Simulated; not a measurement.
# Dielectric response of LiF (001) films, part 5 of 5

Aim: the electronic and static ε of rocksalt LiF (001) from films of several thicknesses in a field.

Plane-wave DFT, PBE, built-in PAW (set soft_1); PAW set soft_1 (the session's first sound run).

So far. Step 26 (Response with the atoms relaxed, 16 atoms, units 8): The induced dipole is that of a conductor 15.72 Å thick. Step 29 (The bulk crystal): The gap is 9.08 eV.

### 30. Band edges against the vacuum, levels PBE

This step: plane-wave DFT, PBE, built-in PAW (set soft_1); band edges against the vacuum, bulk levels by PBE; PAW set soft_1.

System of this step: LiF (001), 8 units. The cell holds 16 atoms: 8 Li and 8 F. Cell: a = 2.850 Å, b = 2.850 Å, c = 32.105 Å, α = 90.0°, β = 90.0°, γ = 90.0°. It derives from LiF (rocksalt LiF). Vacuum lies along c.

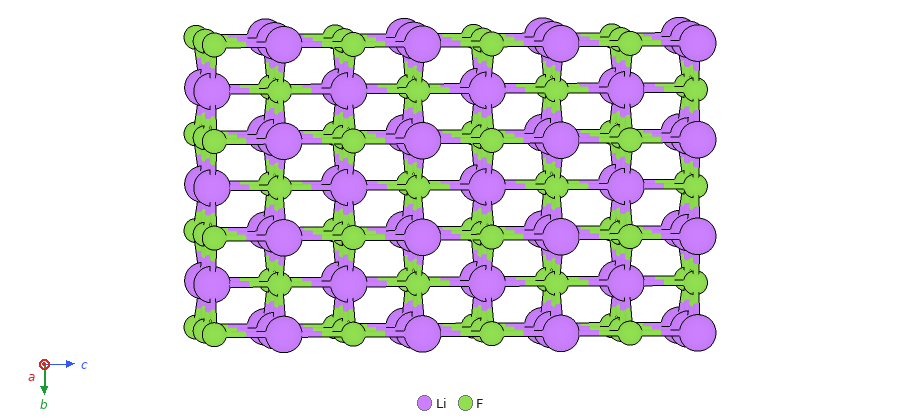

The cell of this step (lithium purple, fluorine green). 2×3×1 cells are drawn. Some periodic images of atoms are drawn too.

The averaged potential in the middle of the thickest slab ties the bulk's levels to the vacuum level.

The input, align.yaml:

```yaml
surface:
  bulk: { run: bulk.run }
  slab: { run: end8.run, axis: 3 }
  face: plus
  period: 2.015
```

The run is started by

```console
$ dft align-bands align.yaml -- --threads 4 --pin off
```

Numbers of over 12 decimals in the logs are rounded to 6 here.

Output:

```text
plus face
ionisation energy 7.720 eV
electron affinity -1.360 eV
  bulk: levels by pbe on the potential of pbe; from 15.05 to 17.06 Å its average varies by 0.2181 eV and climbs by +0.0000; the bulk's density to 1.75 % (its layers are strained against the bulk's: take a thicker slab or side, or run the bulk at their strain)
  vacuum: slopes by 0.0001 eV/Å; line-up 7.1745 eV
  the slab's own level stands +0.057 eV from the bulk's
  of the slab's run: its band edges are its mesh's, and a band can turn off it. A run with kpoints.band_path: { path: [VBM, CBM], npoints: 1 } finds the zone's; the potential's macroscopic average varies by 0.2181 eV from 15.045 to 17.060 Å, more than 0.03 eV: the crystal is too thin there to have an interior, or the window reaches out of it, or the period is not the layers'
```

It took 0.06 s on 4 threads of Arm Neoverse V1, shared host.

Numbers from this step:

```
ionisation energy : 7.720 eV
electron affinity : -1.360 eV
slab level shift  : 0.05711 eV
```

Check by hand: ionisation energy less affinity, 7.72 − (-1.36) = 9.08 eV, is the bulk gap at this level.

The program warns that the averaged potential varies by 0.22 eV in the slab's middle, which these edges carry as an error.

### 31. The bulk with HSE06, k-mesh 8×8×8

This step: plane-wave DFT, HSE06, built-in PAW (set soft_1); PAW set soft_1.

System of this step: rocksalt LiF. The structure is cubic, space group Fm-3m (No. 225). Conventional cell: a = 4.030 Å, b = 4.030 Å, c = 4.030 Å, α = 90.00°, β = 90.00°, γ = 90.00°. Nearest to Li lie 6 F at 2.02 Å. Nearest to F lie 6 Li at 2.02 Å. Farther neighbours and most contacts between anions are not listed.

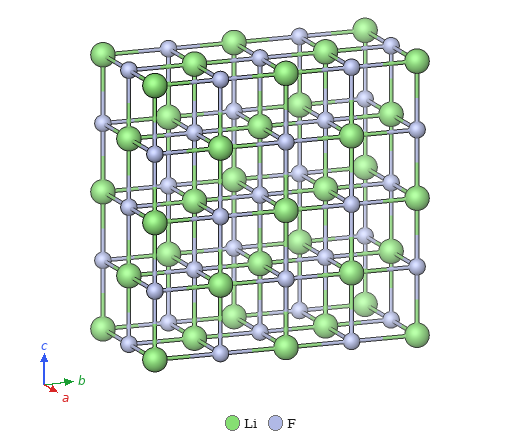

The cell of this step (lithium green, fluorine light blue). 1×2×2 conventional cells are drawn. Some periodic images of atoms are drawn too.

A hybrid functional removes part of the gap error, and is affordable in the small bulk cell.

The input, input.yaml:

```yaml
crystal:
  lattice:
    - [0.0, 2.015, 2.015]
    - [2.015, 0.0, 2.015]
    - [2.015, 2.015, 0.0]
  atoms:
    - { symbol: Li, position: [0.0, 0.0, 0.0] }
    - { symbol: F, position: [0.5, 0.5, 0.5] }
kpoints:
  mp_grid: { grid: [8, 8, 8] }
hamiltonian:
  xc: hse06
  pseudopotentials: { kind: paw, paw: { folder: soft_1 } }
scf:
  occupations: { method: fixed }
  convergence: { dr2_threshold: 1.0e-08 }
output:
  eigenvalues: true
checkpoint:
  write: bulk-hse.run
  compress: false
  write_wavefunctions: false
```

The run is started by

```console
$ dft run input.yaml --threads 4 --pin off --max-ram 8192MiB --backend cpu --events-out ev --progress --plain --runs-dir out
```

Output:

```text
[...]
davidson cushion auto → on  (no smearing: the cushion is to keep the highest requested band from converging to the state above it; pin scf.eigensolver.cushion to override)
Crystal: 2 atoms, lattice volume = 16.363 Å³
Basis set: ecut = 420 eV, 331 PW (Γ)
Bands: 9, of which v1, the nominal top of the filled ones, is band 5 counted from 1 (4 counted from 0)
Symmetry: 48 space group operations
[...]
k-points: 29 of 512
[...]
SCF iter   1: F=—  HF=-1016.036489 eV  |F-HF|=—  |Δ(HF+E_count)|=         —  Δρ=5.95e-2  dr2=3.06e-1  ethr=1.00e-1  ⟨swp⟩=4.6  Hψ=959  notcnv=0
[...]
SCF iter   4: F=-1016.173806 eV  HF=-1016.173681 eV  |F-HF|=1.25e-4  |Δ(HF+E_count)|=   2.98e-4  Δρ=1.38e-3  dr2=1.26e-4  ethr=1.21e-6  ⟨swp⟩=2.9  Hψ=1452  notcnv=0
SCF 1 stopped early in 4 iterations: F = -1016.173806 eV  dr2 = 1.26e-4
[...]
Exchange kernel: α = 0.2500, screened, ω = 0.2079 Å⁻¹, Wigner–Seitz truncation, v(0) = 1046.3205 eV·Å³, q-mesh 8×8×8, nearest image of the exchange supercell L = 22.80 Å, pair-density grid 12×12×12, without the augmentation charges, whose exchange is taken in its separable form by FFT convolution over the k-point mesh (sized by the pseudopotential files, 16×16×16 at the most), smooth part of the exact exchange by density-matrix convolution
Frozen-core exchange: fock
SCF iter   1: F=—  HF=-1016.120444 eV  |F-HF|=—  |Δ(HF+E_count)|=         —  Δρ=8.36e-3  dr2=1.18e-2  ethr=1.26e-5  ⟨swp⟩=4.4  Hψ=1106  notcnv=0
[...]
SCF iter   4: F=-1016.119442 eV  HF=-1016.119442 eV  |F-HF|=1.40e-7  |Δ(HF+E_count)|=   2.72e-6  Δρ=6.40e-5  dr2=1.07e-6  ethr=2.82e-7  ⟨swp⟩=3.0  Hψ=781  notcnv=0
SCF 2 stopped early in 4 iterations: F = -1016.119442 eV  dr2 = 1.07e-6
[...]
hybrid outer 1: dexx = +2.407e-3 eV, tail = 6.44e-6 eV
[...]
Frozen-core exchange: fock
SCF iter   1: F=—  HF=-1016.119565 eV  |F-HF|=—  |Δ(HF+E_count)|=         —  Δρ=1.12e-4  dr2=4.51e-7  ethr=3.22e-7  ⟨swp⟩=3.0  Hψ=669  notcnv=0
[...]
SCF iter   3: F=-1016.119565 eV  HF=-1016.119565 eV  |F-HF|=3.73e-11  |Δ(HF+E_count)|=   1.45e-7  Δρ=5.43e-6  dr2=4.36e-9  ethr=1.21e-10  ⟨swp⟩=3.0  Hψ=897  notcnv=0
SCF 3 converged in 3 iterations: F = -1016.119565 eV  dr2 = 4.36e-9
hybrid outer 2: dexx = +1.838e-7 eV, tail = 1.18e-8 eV, Δε = 2.03e-3 eV (about 9.41e-5 eV left of the loop's levels)
hybrid SCF converged: 2 outer / 7 inner (+4 warm-up), last move |dexx| = 1.84e-7 eV, tail = 1.18e-8 eV
[...]
Free energy (F): -1016.119565 eV
Frozen-core exchange: fock
[...]
Internal energy: -1016.119565 eV  (E = F + TS)
E sigma→0 (E₀):  -1016.119565 eV
Fermi energy:    -0.768709 eV
[...]
--- Band table (eV; the first three rows and the last of 29) ---
[...]
```

The job ended after 3 s (4 threads; peak memory 0.78 GiB; 9 s of CPU time).

Numbers from this step:

```yaml
gap_on_the_k_mesh: 11.39 eV
```

The gap is 11.39 eV.

### 32. Band edges against the vacuum, levels HSE06

This step: plane-wave DFT, PBE, built-in PAW (set soft_1); band edges against the vacuum, bulk levels by HSE06; PAW set soft_1.

System of this step: LiF (001), 8 units. The cell holds 16 atoms: 8 Li and 8 F. Its edges and angles: a = 2.850 Å, b = 2.850 Å, c = 32.105 Å, α = 90.0°, β = 90.0°, γ = 90.0°. It derives from LiF (rocksalt LiF). Vacuum lies along c.

The same line-up with the hybrid's levels.

The input, align.yaml:

```yaml
surface:
  bulk: { run: bulk.run, levels_from: { run: bulk-hse.run } }
  slab: { run: end8.run, axis: 3 }
  face: plus
  period: 2.015
```

The run is started by

```console
$ dft align-bands align.yaml -- --threads 4 --pin off
```

Output:

```text
plus face
ionisation energy 9.440 eV
electron affinity -1.946 eV
  bulk: levels by hse06 on the potential of pbe; from 15.05 to 17.06 Å its average varies by 0.2181 eV and climbs by +0.0000; the bulk's density to 1.75 % (its layers are strained against the bulk's: take a thicker slab or side, or run the bulk at their strain)
  vacuum: slopes by 0.0001 eV/Å; line-up 7.1745 eV
  of the bulk's run: of the levels' run: its band edges are its mesh's, and a band can turn off it. A run with kpoints.band_path: { path: [VBM, CBM], npoints: 1 } finds the zone's; its band edges are of a coarser mesh than the slab's or the interface's, whose density can shift them: a run under levels_from is taken as it is
[...]
```

The job ended after 0.08 s (4 threads).

This step gave:

```yaml
ionisation_energy: 9.440 eV
electron_affinity: -1.946 eV
```

Check by hand: ionisation energy less affinity, 9.44 − (-1.95) = 11.39 eV, is the bulk gap at this level.

The program warns that the averaged potential varies by 0.22 eV in the slab's middle, which these edges carry as an error.

### 33. The same run with other settings: scf.mixing.preconditioner = "kerker"

This step: plane-wave DFT, PBE, built-in PAW (set soft_1).

System of this step: LiF (001), 3 units. The cell holds 6 atoms: 3 Li and 3 F. Its edges and angles: a = 2.850 Å, b = 2.850 Å, c = 22.030 Å, α = 90.0°, β = 90.0°, γ = 90.0°. It derives from LiF (rocksalt LiF). Vacuum lies along c.

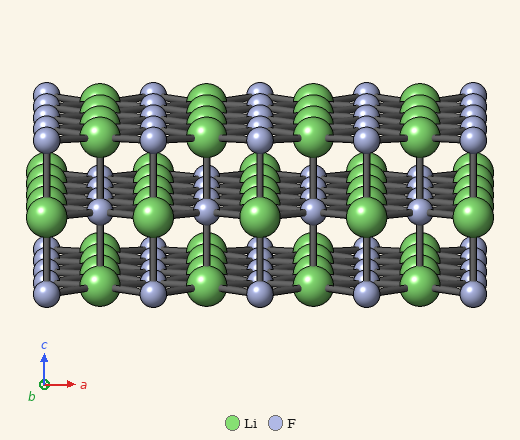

The cell of this step (lithium green, fluorine light blue). 4×4×1 cells are drawn. Some periodic images of atoms are drawn too.

A run with a changed input: it repeats the earlier run at 0.1 V/Å, 3 units with scf.mixing.preconditioner to kerker.

The input, input.yaml:

```yaml
crystal:
  lattice:
    - [2.84964033, 0.0, 0.0]
    - [0.0, 2.84964033, 0.0]
    - [0.0, 0.0, 22.03]
  atoms:
    - { symbol: Li, position: [0.5, 0.5, 0.409236088] }
    - { symbol: F, position: [0.0, 0.0, 0.4062384562] }
    - { symbol: Li, position: [0.0, 0.0, 0.5] }
    - { symbol: F, position: [0.5, 0.5, 0.4999999999] }
    - { symbol: Li, position: [0.5, 0.5, 0.590763912] }
    - { symbol: F, position: [0.0, 0.0, 0.5937615438] }
kpoints:
  mp_grid: { grid: [10, 10, 1] }
hamiltonian:
  xc: pbe
  pseudopotentials: { kind: paw, paw: { folder: soft_1 } }
scf:
  occupations: { method: fixed }
  convergence: { dr2_threshold: 1.0e-10 }
  mixing: { preconditioner: kerker }
efield:
  axis: 3
  dipole_correction: true
  ramp_position: 0.953
  ramp_width: 0.094
  amplitude: 0.1
output:
  write_potential: true
  write_density: true
  volumetric_format: npy
```

The run is started by

```console
$ dft run input.yaml --threads 4 --pin off --max-ram 8192MiB --backend cpu --events-out ev --progress --plain --runs-dir out
```

Output:

```text
[...]
Crystal: 6 atoms, lattice volume = 178.894 Å³
Basis set: ecut = 420 eV, 3509 PW (Γ)
Bands: 21, of which v1, the nominal top of the filled ones, is band 15 counted from 1 (14 counted from 0)
Symmetry: 8 space group operations
k-points: 21 of 100
[...]
SCF iter   1: F=—  HF=-3050.774873 eV  |F-HF|=—  |Δ(HF+E_count)|=         —  Δρ=6.15e-2  dr2=7.19e0  ethr=3.10e-3  p=0.033 e·Å  D=3.32e-2 V/Å  ΔV_dip=-0.73 eV  dr2_dipole=4.94e-4  V_vac-E_F(+/−)=16.00/14.81 eV  ⟨swp⟩=5.5  Hψ=2023  notcnv=0  defer=82
[...]
SCF iter  45: F=-3048.246913 eV  HF=-3048.246913 eV  |F-HF|=3.18e-12  |Δ(HF+E_count)|=   8.69e-9  Δρ=2.90e-8  dr2=1.85e-12  ethr=1.00e-12  p=0.016 e·Å  D=1.58e-2 V/Å  ΔV_dip=-0.35 eV  dr2_dipole=2.55e-13  V_vac-E_F(+/−)=8.30/6.73 eV  ⟨swp⟩=5.5  Hψ=1643  notcnv=0
SCF 1 converged in 45 iterations: F = -3048.246913 eV  dr2 = 1.85e-12
[...]
SCF converged after 45 iterations
[...]
an eigenvalue changed by more than its tolerance at an iteration that met the thresholds in force, so the SCF went on 2 times, its first undamped step at iteration 44: the last check found none over its tolerance
Free energy (F): -3048.246913 eV
[...]
Internal energy: -3048.246913 eV  (E = F + TS)
E sigma→0 (E₀):  -3048.246913 eV
Fermi energy:    -5.159774 eV
Dipole field:    D = 0.015847 V/Å  (p = 0.015667 e·Å, saw-weighted, corrected)
Work function:   not extracted (applied field tilts the vacuum); planar V_es + V_field profile in the machine report
[...]
--- Band table (eV; the first three rows and the last of 21) ---
  k-point 0: bands = [... 11 lower, -5.5762, -5.5762, -5.3352, -5.3352, 1.3170, 1.8739, 2.3217, 3.4446, ... 2 higher]
  k-point 1: bands = [... 11 lower, -5.5525, -5.5323, -5.4313, -5.3191, 1.4962, 2.0510, 2.5063, 3.6234, ... 2 higher]
  k-point 2: bands = [... 11 lower, -5.7828, -5.4915, -5.4632, -5.2769, 2.0212, 2.5676, 3.0553, 4.1543, ... 2 higher]
  k-point 20: bands = [... 11 lower, -6.5924, -6.4263, -5.7476, -5.5291, 8.8711, 9.2408, 9.2794, 9.2794, ... 2 higher]
```

It took 8.1 s on 4 threads; peak memory 0.37 GiB.

Numbers from this step:

```yaml
gap_on_the_k_mesh: 6.477 eV
dipole_along_the_normal: 0.01567 e·Å
```

```csv
quantity,this run,earlier run,difference
dipole along the normal (e·Å),0.01567,0.01567,3.3e-7
gap on the k-mesh (eV),6.477,6.477,-1.2e-5
```

Nothing in the table moves by 0.01 in its unit (for the dipole 0.5 % and 5e-5 e·Å). The run took 45 SCF cycles against 12.

### 34. Varying the input

An input spoilt on purpose, to show how the run answers: it repeats the earlier run at 0.1 V/Å, 3 units with efield.ramp_position from 0.953 to 0.475, and scf.max_iter set to 75.

Edit input.yaml of step 33 so:

```diff
@@ -20,3 +20,3 @@
   convergence: { dr2_threshold: 1.0e-10 }
-  mixing: { preconditioner: kerker }
+  max_iter: 75
 efield:
@@ -24,3 +24,3 @@
   dipole_correction: true
-  ramp_position: 0.953
+  ramp_position: 0.475
   ramp_width: 0.094
```

Output:

```text
Engine: dft, aarch64-unknown-linux-gnu
Pseudopotentials: kind: paw
Pseudopotential: Li, paw, valence charge 3, recommended cutoff 420 eV (normal), soft_1/Li.paw
Pseudopotential: F, paw, valence charge 7, recommended cutoff 420 eV (normal), soft_1/F.paw
Functional definition: PBE
  parameter kappa = 0.804
  parameter beta = 0.066725
  exchange = pbe_x(kappa = kappa, mu = beta*pi^2/3)
  correlation = pbe_c(beta = beta)
Crystal: 6 atoms, lattice volume = 178.894 Å³
Basis set: ecut = 420 eV, 3509 PW (Γ)
Bands: 21, of which v1, the nominal top of the filled ones, is band 15 counted from 1 (14 counted from 0)
Symmetry: 8 space group operations
k-points: 21 of 100
Non-local potential: Li, projectors of the file, l = 0: 3, l = 1: 2, l = 2: 1
Non-local potential: F, projectors of the file, l = 0: 2, l = 1: 2, l = 2: 1
PAW form: soft (Blöchl's): semilocal exchange-correlation on the pseudo side does not see the compensation charge
PAW one-centre angular grid: Li, 110 points (default); XC on 96 Gauss nodes
PAW one-centre angular grid: F, 110 points (default); XC on 64 Gauss nodes
Initial density: superposition of atomic densities (neutral atoms: chi_scale 0, normalization atom, screened)
Initial wavefunctions: pseudopotential atomic-orbital guess
Functional: x = pbe(κ = 0.804, μ = 0.219515), c = pbe(β = 0.066725)
Error: efield: ion 2 (Li) at fractional coordinate 0.5000 along the field axis lies inside the sawtooth ramp with 2 of the planes that the density is read on at each end, [0.4617, 0.5823] — the ramp must sit in vacuum (an ion there feels the fictitious reversed slope); set or move the ramp (efield.ramp_position / ramp_width) or move the geometry
```

Wall time 0.13 s (4 threads); peak memory 0.2 GiB.

The input was rejected at the start.

The program's message: “Error: efield: ion 2 (Li) at fractional coordinate 0.5000 along the field axis lies inside the sawtooth ramp with 2 of the planes that the density is read on at each end, [0.4617, 0.5823] — the ramp m …”

The fault put into the input: the ramp among the atoms.

### 35. Summary of results

```json
{
 "electronic ε from the thickness series": "2.06",
 "static ε from the thickness series": "13.1",
 "local electronic ε, middle of 8 units": "2.06",
 "ionisation energy, levels by PBE": "7.72 eV",
 "electron affinity, levels by PBE": "-1.36 eV",
 "ionisation energy, levels by HSE06": "9.44 eV",
 "electron affinity, levels by HSE06": "-1.95 eV"
}
```

What this shows: The films give an electronic ε of 2.06 and a static ε of 13.1. The slope of the series and the field inside the thickest film give 2.06 and 2.06, in agreement. Ions raise ε from 2.06 to 13.1. HSE06 levels deepen the valence edge by 1.72 eV on the same PBE surface dipole. The bulk conduction edge lies above the vacuum level: a negative electron affinity. The alignment warns that the averaged potential still varies by 0.22 eV in the slab's middle, which the band edges carry as an error. The in-plane lattice constants are held at typed bulk values. Semilocal functionals tend to overestimate the electronic ε a little.

[Logs are printed without paths, hosts, clocks, repeated set-up lines and the standing remarks that a program may print on its own settings, such as how far it seeks lower states.]

[Hosts, paths, dates, database ids (printed as entryN), source tags and the programs' standing remarks are cut or masked in the printed files.]

[Maps of the electrostatic potential energy from the program leave out the sawtooth potential of an applied field or a dipole correction, so their vacuum need not be flat; planar profiles and work functions include it.]
